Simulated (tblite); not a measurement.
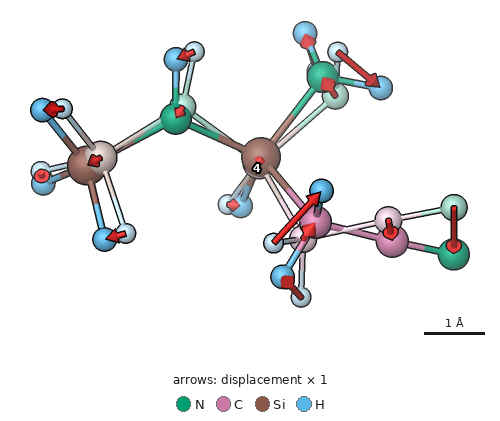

A relaxation of C$_{2}$H$_{9}$N$_{3}$Si$_{2}$. The starting structure is drawn faded, the final one solid; red arrows show the displacements, at their true length. The two geometries are superimposed by the best rigid fit.

A ball-and-stick model, seen at a tilt.

Method: GFN2-xTB geometry optimisation, gas phase in tblite. 

Question: What did the optimiser do to the structure, and how much energy did it gain?

Answer: The energy falls by 59.2 kJ/mol in 160 geometry steps. An N atom moves most after the best rigid fit: 1.31 Å. Largest moves by element: N 1.31 Å, H 1.22 Å, C 0.57 Å, Si 0.32 Å. Among the contacts that change: N–Si 1.794 → 1.721 Å, C–C 1.489 → 1.422 Å, C–Si 1.863 → 1.917 Å, H–N 1.044 → 1.008 Å. Among the angles between lasting bonds that change: Si–N–H 104.6° → 117.6°, Si–N–H 107.9° → 119.1°, Si–N–Si 118.2° → 129.3°. Among other motions, groups turn about C–Si by about 55°. The run took 2 s on 1 thread of Arm Neoverse N1, on a shared host.
